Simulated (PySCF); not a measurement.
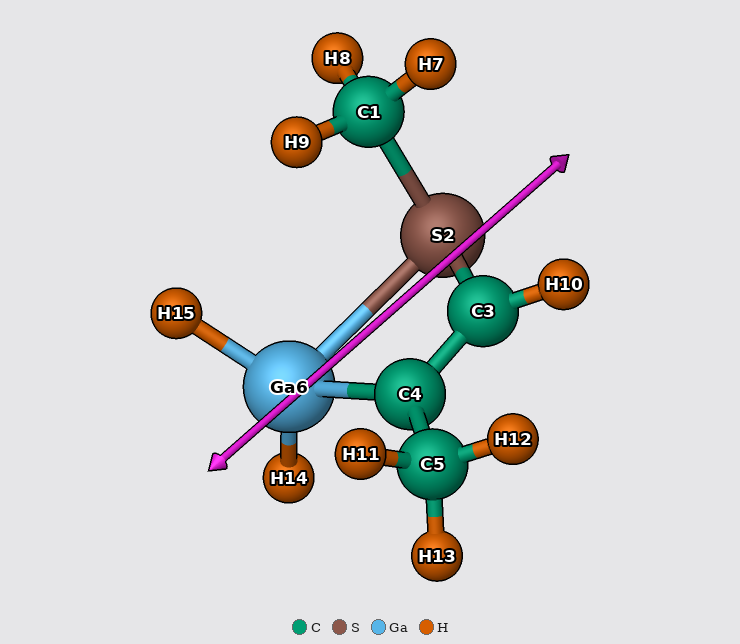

The double arrow shows the direction of the transition dipole to excited singlet state 6 (its length means nothing). The computed structure is the end point of a GFN2-xTB optimisation. No frequency run is at hand to confirm it as a minimum. Level of theory: TDDFT CAM-B3LYP/def2-SVPD, vertical, gas phase, core orbitals frozen in the response (PySCF 2.14.0).

Give its energy, strength and character.

Answer. 6.81 eV (182 nm), oscillator strength 0.078, of mixed character, with the largest part HOMO−2 → LUMO+1 (weight 0.27); transition dipole 1.74 D.

The geometry is semi-empirical. Around Ga such bond lengths and angles can be off by a tenth of an ångström or more and by several degrees, and values that hang on the shape move with them.

Time and hardware: the TDDFT CAM-B3LYP/def2-SVPD run behind this (15 atoms in its input) took 54 s (wall time) on one thread of Arm Neoverse V1, with a peak memory of 0.97 GiB. The host was shared with other jobs, which can slow a run.
